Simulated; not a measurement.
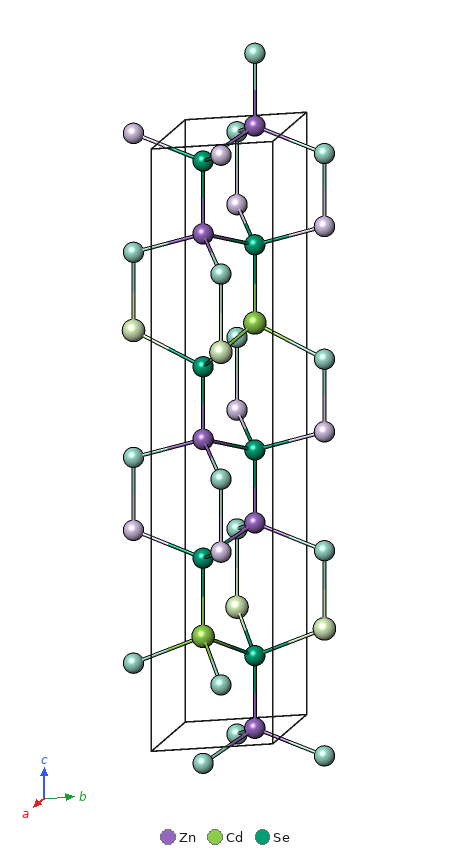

Ball-and-stick representation of a periodic structure, projected slightly off an axis. Lines trace the edges of the conventional unit cell. Bonded neighbours in the next cells are drawn too, in fainter colours.

Zn2CdSe3, space group P6_3mc (No. 186), a = 4.148 Å, b = 4.148 Å, c = 20.570 Å, α = 90.00°, β = 90.00°, γ = 120.00°. Starting structure: a structure type filled with these elements by a generator (whether the compound takes this form wasn't checked). Earlier steps of the study, as a rule a relaxation of our own, may have changed the cell and positions, so they can lie some per cent off the listed ones. The program was used for an electronic-structure calculation on it.

This one geometry was computed with an electronic-structure code (DFT, plane waves, PAW) at three levels of theory: PBEsol, PBE and r2SCAN.

Q: Which level gives the highest pressure at this volume, and what does that say about its equilibrium volume?

A: Highest: PBE (0.0 GPa), which points to the largest equilibrium volume. Lowest, with the smallest volume: PBEsol (-2.9 GPa). Levels within 0.5 GPa of each other can't be told apart.

Q: How does the band gap change with the level of theory?

A: PBEsol: a gap of 0.62 eV, direct; PBE: a gap of 0.73 eV, direct; r2SCAN: a gap of 1.26 eV, direct.

Q: Collect the results in a table.

A:
| level | cutoff (eV) | k-mesh of the run's cell | gap (eV) | pressure (GPa) |
| --- | --- | --- | --- | --- |
| PBEsol | 420 | 6×6×2 | 0.62 | -2.9 |
| PBE | 420 | 6×6×2 | 0.73 | 0.0 |
| r2SCAN | 500 | 6×6×2 | 1.26 | -1.9 |

Gaps are taken on the k-mesh, the band path or extra points of each run.

Wall times with 12 atoms in the input: PBEsol single point, 68 s; PBE single point, 68 s; r2SCAN single point, 1.7 min. They ran on 4 threads of Intel Xeon Platinum 8375C (Ice Lake). Launch command: `dft run input.yaml --threads 4 --pin off --max-ram 8192MiB --backend cpu --events-out ev --progress --plain --runs-dir out`. Each time covers all that its run computed. The hosts were shared with other jobs. The program was a development build.
